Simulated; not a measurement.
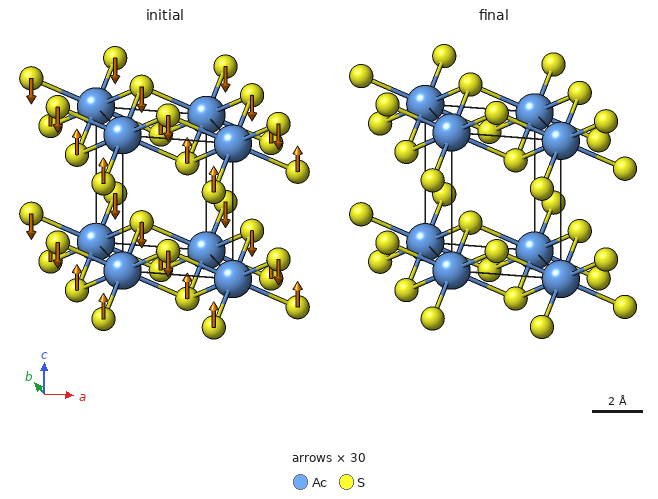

The structure of solid AcS₂ (built on the CdI2 type) before (left) and after (right) a relaxation, at one scale. The orange arrows give the displacements (the part carried along by the change of the cell is left out), magnified 30 times.

Style: ball-and-stick. Shown: the cell of the calculation, slightly off an axis.

Case: volume × 1.070.

Level of theory: DFT PBE, scalar-relativistic, plane waves, PAW. Set-up: plane-wave cutoff 600 eV; k-point mesh 8 × 8 × 6; occupations gaussian; smearing width 0.05 eV; no spin polarisation; cell relaxed at fixed volume; force threshold 0.01 eV/Å; at most 40 steps.

Summarise the run.

Answer. The largest moves relative to the cell, 0.037 Å, are those of S atoms. Ac stays in place. The drawn cell changes at constant volume: a = b 4.690 → 4.644 Å (−1.0 %), c 5.705 → 5.819 Å (+2.0 %). Some distances before and after: Ac–S 3.025 → 2.997 Å. The space group stays P-3m1 (No. 164). Over 3 accepted moves (4 points after the start) the energy falls by 3.7 meV per atom. Largest force component: 0.14 eV/Å at the start, 0.00035 eV/Å at the end. The pressure goes from −2.08 to −0.99 GPa. At 1 point the geometry stayed and the basis and grid were re-selected for the new cell (energy shift of less than 0.05 meV per atom at most each time).

Timing: the PBE fixed-volume relaxation behind this (3 atoms in its input) took 79 s (wall time) on 2 threads (processor not recorded). The program was a development build.
